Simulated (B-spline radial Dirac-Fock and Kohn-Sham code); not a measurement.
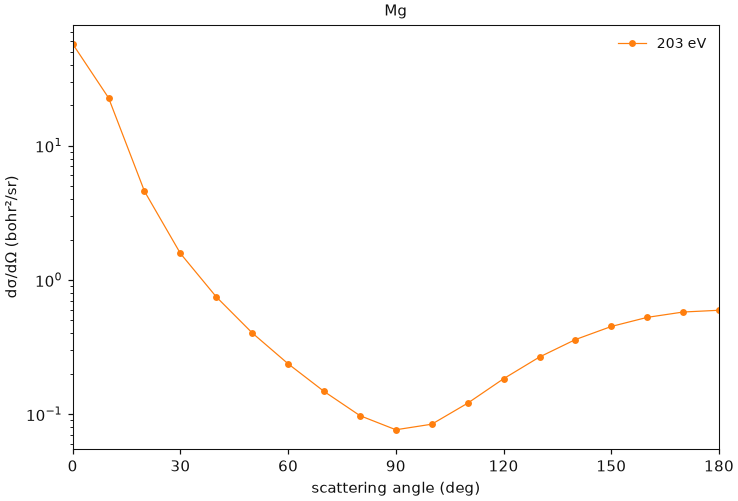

Differential cross section for elastic electron scattering against angle at 203 eV, computed at the marked angles. It refers to the magnesium atom. The calculation used Dirac partial waves in the static Dirac–Fock field with Furness–McCarthy exchange, no polarisation or absorption (a B-spline radial atomic code).

What does this calculation give for the integrated and first transport cross sections at 203 eV, and for the share scattered backwards?

Answer. 10.8 and 3.34 bohr²; 14 % goes into the backward hemisphere.

By what factor does the cross section at 203 eV drop from 0° to 180°?

Answer. From 57.2 to 0.59 bohr²/sr, a factor of 96.

Where are the minima at 203 eV?

Answer. Near 90° (0.077 bohr²/sr), to the spacing of the grid.
